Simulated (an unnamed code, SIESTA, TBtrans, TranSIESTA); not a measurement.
# 5 layers of CaO(001) between Ta(100) leads (relaxed at zero bias, lead layers held): electron transport, part 2 of 6

Which level of theory is enough for the transmission of 5 layers of CaO(001) between Ta(100) leads (relaxed at zero bias, lead layers held)? The current runs along the third cell vector; the first and last atoms are layers of the leads.

SIESTA 5.4.2, the unnamed code, TranSIESTA 5.4.2 and TBtrans 5.4.2; PBE, numerical atomic orbitals (DZP), PseudoDojo norm-conserving files converted to PSML; other levels are named step by step (the session's first sound run).

So far. Step 2 (Relaxation with the leads held): The path lists 10 of the run's 11 geometries; the energy of the last one is missing from the table. From the first geometry to the last the energy changes by -0.782 eV.

### Step 3. The same cell by plane waves

This step: PBE, plane waves with PAW; transmission by layers (unnamed code).

Plane waves have no basis tied to the atoms, so this run checks the orbital bases from outside. It uses PAW potentials and a periodic cell whose end atoms stand for the leads. Level: PBE, plane waves with PAW; transmission by layers.

File input.yaml:

```yaml
crystal:
  lattice:
    - [3.32, 0.0, 0.0]
    - [0.0, 3.32, 0.0]
    - [0.0, 0.0, 34.08]
  atoms:
    - { symbol: Ta, position: [0.0, 0.0, 0.0243544601] }
    - { symbol: Ta, position: [0.5000000001, 0.5000000001, 0.0730633803] }
    - { symbol: Ta, position: [0.0, 0.0, 0.1217723005] }
    - { symbol: Ta, position: [0.5000000001, 0.5000000001, 0.1704812207] }
    - { symbol: Ta, position: [1.9e-08, -4.8e-08, 0.2196176108] }
    - { symbol: Ta, position: [0.5000000315, 0.4999999561, 0.2603089028] }
    - { symbol: O, position: [0.5000000498, 0.5000000347, 0.3287693751] }
    - { symbol: Ca, position: [4.13e-08, 2.36e-08, 0.3271354591] }
    - { symbol: O, position: [4.32e-08, 3.62e-08, 0.4018449537] }
    - { symbol: Ca, position: [0.5000000307, 0.5000000374, 0.4019549481] }
    - { symbol: O, position: [0.5000000043, 0.500000007, 0.475569359] }
    - { symbol: Ca, position: [6.7e-09, 5.9e-09, 0.475597944] }
    - { symbol: O, position: [4.1e-09, -1.12e-08, 0.5492758804] }
    - { symbol: Ca, position: [0.5000000009, 0.4999999905, 0.5491466459] }
    - { symbol: O, position: [0.499999999, 0.5000000087, 0.6220593995] }
    - { symbol: Ca, position: [-8.1e-09, 3.8e-09, 0.6237350681] }
    - { symbol: Ta, position: [0.5000000204, 0.4999999459, 0.6905999834] }
    - { symbol: Ta, position: [1.63e-08, -5.64e-08, 0.7313395689] }
    - { symbol: Ta, position: [0.4999999985, 0.4999999744, 0.7808656112] }
    - { symbol: Ta, position: [0.0, 0.0, 0.8295187795] }
    - { symbol: Ta, position: [0.5000000001, 0.5000000001, 0.8782276997] }
    - { symbol: Ta, position: [0.0, 0.0, 0.9269366199] }
    - { symbol: Ta, position: [0.5000000001, 0.5000000001, 0.9756455401] }
kpoints:
  mp_grid: { grid: [8, 8, 1] }
hamiltonian:
  xc: pbe
scf:
  occupations: { method: fermi_dirac, width: 0.05 }
output:
  transmission: { leads: [[0, 2]], e_range: [-1.0, 1.0], de: 0.04, kmesh: [16, 16] }
  write_potential: true
  write_density: true
  volumetric_format: npy
```

The run is started by

```bash
$ dft run input.yaml --threads 4 --pin off --max-ram 16384MiB --backend cpu --events-out ev --progress --plain --runs-dir out
```

Numbers of over 12 decimals in the logs are rounded to 6 here.

Log:

```text
Engine: dft, aarch64-unknown-linux-gnu
Pseudopotentials: kind: paw
Pseudopotential: Ta, paw, valence charge 13, recommended cutoff 420 eV (normal), Ta.paw
Pseudopotential: O, paw, valence charge 6, recommended cutoff 420 eV (normal), O.paw
Pseudopotential: Ca, paw, valence charge 10, recommended cutoff 420 eV (normal), Ca.paw
Functional definition: PBE
  parameter kappa = 0.804
  parameter beta = 0.066725
  exchange = pbe_x(kappa = kappa, mu = beta*pi^2/3)
  correlation = pbe_c(beta = beta)
Crystal: 23 atoms, lattice volume = 375.643 Å³
Basis set: ecut = 420 eV, 7409 PW (Γ)
Bands: 150, of which v1, the nominal top of the filled ones, is band 125 counted from 1 (124 counted from 0)
Symmetry: 8 space group operations
Space group: P4mm (ITA 99), of the structure as read, at distance tolerance 7.2e-5 Å
k-points: 15 of 64
Non-local potential: Ta, projectors of the file, l = 0: 3, l = 1: 2, l = 2: 2, l = 3: 1
Non-local potential: O, projectors of the file, l = 0: 2, l = 1: 2, l = 2: 1
Non-local potential: Ca, projectors of the file, l = 0: 3, l = 1: 2, l = 2: 2
PAW form: soft (Blöchl's): semilocal exchange-correlation on the pseudo side does not see the compensation charge
PAW one-centre angular grid: Ta, 590 points (default); XC on 64 Gauss nodes
PAW one-centre angular grid: O, 110 points (default); XC on 64 Gauss nodes
PAW one-centre angular grid: Ca, 110 points (default); XC on 64 Gauss nodes
Initial density: superposition of atomic densities (neutral atoms: chi_scale 0, normalization atom), corrected by the library's trained network
Initial wavefunctions: pseudopotential atomic-orbital guess
Functional: x = pbe(κ = 0.804, μ = 0.219515), c = pbe(β = 0.066725)
SCF iter   1: F=—  HF=-141056.006813 eV  |F-HF|=—  |Δ(HF+E_count)|=         —  Δρ=1.10e-2  dr2=4.34e1  ethr=1.77e-3  ⟨swp⟩=9.6  Hψ=10849  notcnv=0  defer=58
preconditioner: auto → Kerker (q_TF=auto, 2.548 Å⁻¹)  [metal: Δε(μ)=0.011 eV  Ē_g=10.159 eV  σ=0.050 eV  W_gap=0.05  n_scr=102 (ndim 8)  ℏωp=22.3 eV  f_vac=0.000  D(μ)=14.28/eV (n_scr^D=104)]
SCF iter   2: F=—  HF=-141055.776475 eV  |F-HF|=—  |Δ(HF+E_count)|=   2.30e-1  Δρ=5.86e-3  dr2=1.53e1  ethr=1.77e-3  ⟨swp⟩=1.0  Hψ=2595  notcnv=0  defer=63
SCF iter   3: F=—  HF=-141055.656836 eV  |F-HF|=—  |Δ(HF+E_count)|=   1.20e-1  Δρ=1.83e-3  dr2=8.39e-1  ethr=1.77e-3  ⟨swp⟩=1.0  Hψ=2065  notcnv=0  defer=63
SCF iter   4: F=—  HF=-141055.634864 eV  |F-HF|=—  |Δ(HF+E_count)|=   2.20e-2  Δρ=1.82e-3  dr2=5.10e-1  ethr=3.37e-4  ⟨swp⟩=2.0  Hψ=2577  notcnv=0  defer=153
SCF iter   5: F=—  HF=-141055.621160 eV  |F-HF|=—  |Δ(HF+E_count)|=   1.37e-2  Δρ=1.47e-3  dr2=2.43e-1  ethr=2.05e-4  ⟨swp⟩=1.8  Hψ=2230  notcnv=0  defer=180
SCF iter   6: F=—  HF=-141055.610402 eV  |F-HF|=—  |Δ(HF+E_count)|=   1.08e-2  Δρ=9.16e-4  dr2=1.04e-1  ethr=9.75e-5  ⟨swp⟩=2.3  Hψ=2138  notcnv=0  defer=180
SCF iter   7: F=—  HF=-141055.603009 eV  |F-HF|=—  |Δ(HF+E_count)|=   7.39e-3  Δρ=8.69e-4  dr2=8.10e-2  ethr=4.16e-5  ⟨swp⟩=1.8  Hψ=2681  notcnv=0  defer=175
SCF iter   8: F=—  HF=-141055.595869 eV  |F-HF|=—  |Δ(HF+E_count)|=   7.14e-3  Δρ=9.89e-4  dr2=3.59e-2  ethr=3.25e-5  ⟨swp⟩=2.4  Hψ=2821  notcnv=0  defer=170
SCF iter   9: F=—  HF=-141055.589863 eV  |F-HF|=—  |Δ(HF+E_count)|=   6.01e-3  Δρ=4.36e-4  dr2=7.43e-3  ethr=1.44e-5  ⟨swp⟩=2.7  Hψ=3250  notcnv=0  defer=170
SCF iter  10: F=—  HF=-141055.588304 eV  |F-HF|=—  |Δ(HF+E_count)|=   1.56e-3  Δρ=3.44e-4  dr2=1.59e-3  ethr=2.98e-6  ⟨swp⟩=2.3  Hψ=2982  notcnv=0  defer=170
SCF iter  11: F=—  HF=-141055.588086 eV  |F-HF|=—  |Δ(HF+E_count)|=   2.17e-4  Δρ=3.44e-4  dr2=8.07e-4  ethr=6.37e-7  ⟨swp⟩=2.2  Hψ=2573  notcnv=0  defer=169
SCF iter  12: F=—  HF=-141055.587933 eV  |F-HF|=—  |Δ(HF+E_count)|=   1.53e-4  Δρ=1.18e-4  dr2=1.73e-4  ethr=3.24e-7  ⟨swp⟩=2.0  Hψ=2443  notcnv=0  defer=169
SCF iter  13: F=—  HF=-141055.587896 eV  |F-HF|=—  |Δ(HF+E_count)|=   3.69e-5  Δρ=7.69e-5  dr2=3.51e-5  ethr=6.93e-8  ⟨swp⟩=2.0  Hψ=2592  notcnv=0  defer=169
SCF iter  14: F=—  HF=-141055.587838 eV  |F-HF|=—  |Δ(HF+E_count)|=   5.88e-5  Δρ=5.10e-5  dr2=1.23e-5  ethr=1.41e-8  ⟨swp⟩=2.0  Hψ=2725  notcnv=0  defer=171
SCF iter  15: F=—  HF=-141055.587835 eV  |F-HF|=—  |Δ(HF+E_count)|=   2.24e-6  Δρ=1.06e-5  dr2=8.29e-7  ethr=4.93e-9  ⟨swp⟩=2.0  Hψ=2509  notcnv=0  defer=171
SCF iter  16: F=—  HF=-141055.587835 eV  |F-HF|=—  |Δ(HF+E_count)|=   3.51e-8  Δρ=5.58e-6  dr2=1.88e-7  ethr=3.33e-10  ⟨swp⟩=2.0  Hψ=2887  notcnv=0  defer=171
SCF iter  17: F=-141055.587835 eV  HF=-141055.587835 eV  |F-HF|=4.84e-8  |Δ(HF+E_count)|=   1.81e-8  Δρ=2.98e-6  dr2=5.73e-8  ethr=4.02e-11  ⟨swp⟩=14.9  Hψ=9152  notcnv=0
SCF 1 converged in 17 iterations: F = -141055.587835 eV  dr2 = 5.73e-8
  greatest PAW one-centre occupation: 1.000 electrons in one spin orbital (limit 2), on the Ta atom at site 4 (counted from 0), in its partial waves of l = 0
transmission: 276 of 2745 steps passed
transmission: 549 of 2745 steps passed
[...]
transmission: 2745 of 2745 steps passed
SCF converged after 17 iterations
Free energy (F): -141055.587835 eV
Harris-Foulkes:  -141055.587835 eV  (|F-HF|=4.84e-8)
Internal energy: -141055.453748 eV  (E = F + TS)
E sigma→0 (E₀):  -141055.520792 eV
Entropy (-TS):   -0.134087 eV (-5.830 meV/atom)
Fermi energy:    15.622697 eV
--- Per-component energies (eV) ---
  E_band       = -1982.970857
  E_kinetic    = 7042.530240
  E_local      = -18684.202495  (includes V_loc(G=0)·N_el)
  E_nonlocal   = 752.114438
  E_hartree    = 7435.536550
  E_xc         = -3906.557309
  E_vxc        = -3994.652777  (∫ρ·V_xc dr)
  E_paw        = -114238.627665  (= ΣΔE_a)
  E_vpaw       = -1969.860893  (= ΣTr[D̂ρ^β])
  E_aug_tail   = 0.013970  (compensation charges beyond the density's cutoff)
  E_ewald      = -19456.261478
  E_smearing   = -0.134087  (= −TS)
  E_closure    = -0.000000  (closes the sum)
  Σ components = -141055.587835   (vs F -141055.587835, Δ=0.00e0)
--- Band table (eV; the first three rows and the last of 15) ---
  k-point 0: bands = [... 121 lower, 16.3345, 16.3345, 16.3696, 16.4768, 16.4768, 16.5036, 16.5802, 16.5802, ... 21 higher]
  k-point 1: bands = [... 121 lower, 16.0503, 16.1223, 16.2032, 16.3993, 16.5372, 16.5454, 16.6426, 16.7274, ... 21 higher]
  k-point 2: bands = [... 121 lower, 15.5490, 15.5985, 15.8033, 15.9034, 16.0573, 16.3577, 16.3993, 16.4587, ... 21 higher]
  k-point 14: bands = [... 121 lower, 15.0491, 15.0491, 15.5452, 15.5452, 15.9980, 15.9980, 16.4670, 16.4670, ... 21 higher]
--- Transmission ---
  basis      : 97 plane waves across, 61 finite elements along
  points     : 45, standing for a mesh of 16 x 16
  energies   : 51 from -1.000000 to 1.000000 eV about the Fermi level, 0.040000 eV apart; the leads are filled to 0.000000 eV, and channels, transmission and decay are at 0.000000 eV
  crystal 0  : Ta2, at the sites [0, 2], period 3.3200 Å, over 14.94 Å; its Hamiltonian steps by up to 26.1 meV: too much for a lead, lay more layers or, if its atoms are ordered, name the step of that order
    offset         : up to 0.0000 Å between an atom of the period and one for which it stands
    channels       : 2.621094e0 a spin
    conductance    : none, the energies end too early or step too widely for 300 K: set another output.transmission.e_range or a lower de, or, where they end at an eighth of basis.ecutwfc, a higher one
    slowest decay  : 0.0112 /Å at (0.3125, 0.3125)
  junction   : crystal 0 to crystal 0, 2.36 to 33.12 Å
    transmission   : 5.133092e-4 a spin
    conductance    : none, the energies end too early or step too widely for 300 K: set another output.transmission.e_range or a lower de, or, where they end at an eighth of basis.ecutwfc, a higher one
```

It took 2.9 min on 4 threads of Arm Neoverse V1, shared host; peak memory 1.6 GiB.

Numbers from this step:

| Quantity | Value |
| --- | --- |
| free energy | -141055.5878 eV |
| transmission at the Fermi level | 5.13e-4 |

One spin. Table of transmission by energy, zero at the Fermi level:

| energy (eV) | transmission |
| --- | --- |
| -1.000 | 2.1e-4 |
| -0.840 | 3.3e-4 |
| -0.680 | 1.2e-4 |
| -0.520 | 2.3e-4 |
| -0.400 | 1.5e-4 |
| -0.240 | 2.1e-4 |
| -0.080 | 3.6e-4 |
| 0.000 | 5.1e-4 |
| 0.080 | 7.7e-4 |
| 0.240 | 0.00239 |
| 0.320 | 0.0234 |
| 0.400 | 0.0150 |
| 0.480 | 0.0162 |
| 0.520 | 0.0139 |
| 0.680 | 0.0187 |
| 0.840 | 0.0316 |
| 0.960 | 0.0327 |
| 1.000 | 0.0280 |

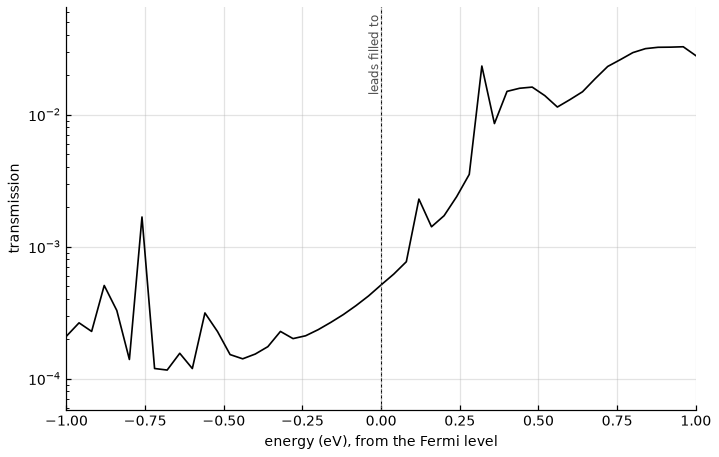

Transmission against energy.

One spin. Table of open channels of the lead by energy, zero at the Fermi level:

| energy (eV) | open channels of the lead |
| --- | --- |
| -1.000 | 2.20 |
| -0.920 | 2.12 |
| -0.800 | 2.18 |
| -0.720 | 2.23 |
| -0.600 | 2.31 |
| -0.520 | 2.48 |
| -0.400 | 2.82 |
| -0.320 | 3.04 |
| -0.200 | 2.84 |
| -0.120 | 2.73 |
| 0.000 | 2.62 |
| 0.120 | 2.20 |
| 0.200 | 2.07 |
| 0.320 | 1.95 |
| 0.400 | 1.90 |
| 0.480 | 1.71 |
| 0.600 | 1.43 |
| 0.720 | 0.980 |
| 0.800 | 0.961 |
| 0.880 | 0.961 |
| 1.000 | 0.898 |

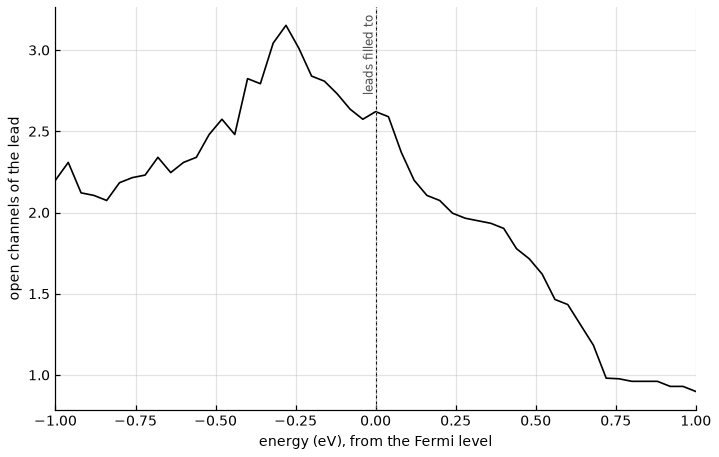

Open channels of the lead, plotted against energy.

The transmission at the Fermi level is 5.1e-4.

### Step 4. The electrode

This step: PBE, numerical atomic orbitals (DZP), PseudoDojo norm-conserving files converted to PSML; periodic bulk run (SIESTA 5.4.2).

System of this step: principal layer of the lead. The cell holds 4 atoms: 4 Ta. Cell: a = 3.320 Å, b = 3.320 Å, c = 6.640 Å, α = 90.0°, β = 90.0°, γ = 90.0°. The structure's axis is c.

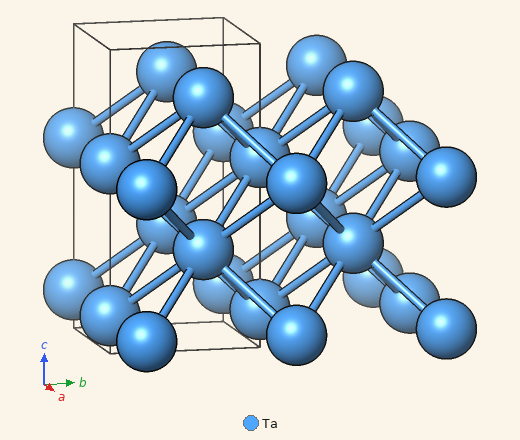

The cell of this step (tantalum blue). 2×2×1 cells are drawn. Some periodic images of atoms are drawn too.

The half-infinite leads enter through self-energies, which come from the Hamiltonian of one bulk principal layer. This run also gives the lead's Fermi level, to which the junction is matched.

File ELEC.fdf:

```
SystemLabel ELEC
NumberOfAtoms 4
NumberOfSpecies 3
%block ChemicalSpeciesLabel
  1 73 Ta
  2 8 O
  3 20 Ca
%endblock ChemicalSpeciesLabel
LatticeConstant 1.0 Ang
%block LatticeVectors
  3.320000 0.000000 0.000000
  0.000000 3.320000 0.000000
  0.000000 0.000000 6.640000
%endblock LatticeVectors
AtomicCoordinatesFormat Ang
%block AtomicCoordinatesAndAtomicSpecies
  0.000000 0.000000 0.830000 1
  1.660000 1.660000 2.490000 1
  0.000000 0.000000 4.150000 1
  1.660000 1.660000 5.810000 1
%endblock AtomicCoordinatesAndAtomicSpecies
XC.Functional GGA
XC.Authors PBE
PAO.BasisSize DZP
PAO.EnergyShift 0.01 Ry
PAO.SplitNorm 0.15
Mesh.Cutoff 300 Ry
ElectronicTemperature 300 K
Spin non-polarized
MaxSCFIterations 200
SCF.MustConverge true
SCF.DM.Tolerance 0.0001
SCF.H.Tolerance 0.001 eV
SCF.Mixer.Method Pulay
SCF.Mixer.Weight 0.05
SCF.Mixer.History 10
WriteMullikenPop 1
%block kgrid.MonkhorstPack
  8 0 0 0.0
  0 8 0 0.0
  0 0 14 0.0
%endblock kgrid.MonkhorstPack
Diag.ParallelOverK true
TS.HS.Save true
TS.DE.Save true
```

The run is started by

```bash
$ OMP_NUM_THREADS=1 mpirun -n 4 siesta ELEC.fdf > dzp.lead.out
```

Log:

```text
[set-up: chosen lines alone; mixer, timer, moment and ruler lines and repeats of a warning are left out throughout]
                           *  WELCOME TO SIESTA  *
reinit: Reading from file ELEC.fdf
reinit: System Label: ELEC
Semicore shell(s) with  8 electrons included in the valence for Ta
Semicore shell(s) with  8 electrons included in the valence for Ca
%block PAO.Basis                 # Define Basis set
# WARNING: This information might be incomplete!
Ta                    5                    # Species label, number of l-shells
 n=5   0   1                         # n, l, Nzeta
   2.856
   1.000
 n=6   0   2                         # n, l, Nzeta
   6.776      5.012
   1.000      1.000
 n=5   1   1                         # n, l, Nzeta
   3.407
   1.000
 n=6   1   1                         # n, l, Nzeta
   6.776
   1.000
 n=5   2   2                         # n, l, Nzeta
   6.057      4.231
   1.000      1.000
O                     2                    # Species label, number of l-shells
 n=2   0   2                         # n, l, Nzeta
   3.532      2.299
   1.000      1.000
 n=2   1   2 P   1                   # n, l, Nzeta, Polarization, NzetaPol
   4.300      2.782
   1.000      1.000
Ca                    4                    # Species label, number of l-shells
 n=3   0   1                         # n, l, Nzeta
   3.189
   1.000
 n=4   0   2                         # n, l, Nzeta
   8.412      6.393
   1.000      1.000
 n=3   1   1                         # n, l, Nzeta
   3.626
   1.000
 n=4   1   1                         # n, l, Nzeta
   8.412
   1.000
%endblock PAO.Basis
siesta: System type = bulk
initatomlists: Number of atoms, orbitals, and projectors:      4    76   128
redata: Spin configuration                          = none
redata: Mesh Cutoff                                 =   300.0000 Ry
redata: Max. number of SCF Iter                     =      200
Total number of electrons:    52.000000
siesta: k-grid: Number of k-points = 488
Attempting to read DM from file... Failed...
InitMesh: MESH = 36 x 36 x 72 = 93312
InitMesh: Mesh cutoff (required, used) =   300.000   324.961 Ry
[...]
iscf     Eharris(eV)        E_KS(eV)     FreeEng(eV)     dDmax    Ef(eV) dHmax(eV)
   scf:    1    -7079.882229    -7080.986430    -7080.995951  0.721360 -2.813639  5.249567
   scf:    2    -7081.614792    -7081.302763    -7081.312344  0.018899 -2.862036  4.854755
   scf:    3    -7084.345432    -7083.163192    -7083.175221  0.196154 -3.539033  0.037239
   scf:    4    -7083.164395    -7083.163971    -7083.176014  0.003818 -3.524208  0.073413
   scf:    5    -7083.165109    -7083.164562    -7083.176631  0.010390 -3.538685  0.011110
   scf:    6    -7083.164573    -7083.164568    -7083.176637  0.000229 -3.539358  0.008370
   scf:    7    -7083.164569    -7083.164569    -7083.176640  0.001043 -3.542762  0.001549
mix: Pulay -- inversion failed, > SVD [rank/size] 3 / 6
   scf:    8    -7083.164570    -7083.164570    -7083.176641  0.000106 -3.542356  0.000254
   scf:    9    -7083.164570    -7083.164570    -7083.176641  0.000009 -3.542322  0.000135
SCF Convergence by DM+H criterion
max |DM_out - DM_in|         :     0.0000092798
max |H_out - H_in|      (eV) :     0.0001352086
SCF cycle converged after 9 iterations
[...]
siesta: E_KS(eV) =            -7083.1646
[...]
Max    0.000000    constrained
[...]
siesta: Final energy (eV):
siesta:  Band Struct. =   -1572.855929
siesta:       Kinetic =    1859.616721
siesta:       Hartree =     801.902644
siesta:         Edftu =       0.000000
siesta:       Eso     =       0.000000
siesta:    Ext. field =       0.000000
siesta:         Exch. =   -1497.572097
siesta:         Corr. =    -111.235603
siesta:     Bulk bias =       0.000000
siesta:   Exch.-corr. =   -1608.807700
siesta:  Ion-electron =   -3929.164748
siesta:       Ion-ion =   -4206.711487
siesta:       Ekinion =       0.000000
siesta: D3 dispersion =       0.000000
siesta:         Total =   -7083.164570
siesta:         Fermi =      -3.542322
[...]
WARNING: BASIS_ENTHALPY and BASIS_HARRIS_ENTHALPY files are deprecated. They will be removed in future releases.
[...]
Mulliken Atomic Populations:
Atom #   charge [q] valence [e]  Species
     1    -0.000000   13.000000  Ta
     2    -0.000000   13.000000  Ta
     3     0.000000   13.000000  Ta
     4     0.000000   13.000000  Ta
--------------------
 Total     0.000000
[...]
Job completed
Job completed
```

This step gave:

```yaml
free_energy: -7083.1766 eV
fermi_energy: -3.542 eV
orbitals: 76
largest_coupling_past_the_next_principal_layer: 0 eV
```

SIESTA lists orbital radii in bohr. The longest on the lead's atoms, 6.78 bohr, is 3.59 Å, so two such orbitals overlap up to 7.17 Å; the nearest atoms of layers two apart are 8.63 Å apart. The projectors of the pseudopotentials let the Hamiltonian reach a little farther than the overlap.

A principal layer may touch only the next one. The stored Hamiltonian has no element past the next layer.

(Part 2 of 6 ends here.)

[Logs are printed without paths, hosts, clocks, repeated set-up lines and the standing remarks that a program may print on its own settings, such as how far it seeks lower states.]

[Hosts, paths, dates, database ids (printed as entryN), source tags and the programs' standing remarks are cut or masked in the printed files.]

[The hand estimate by Mott's formula is printed only where it lies within 25 % of the full integral.]
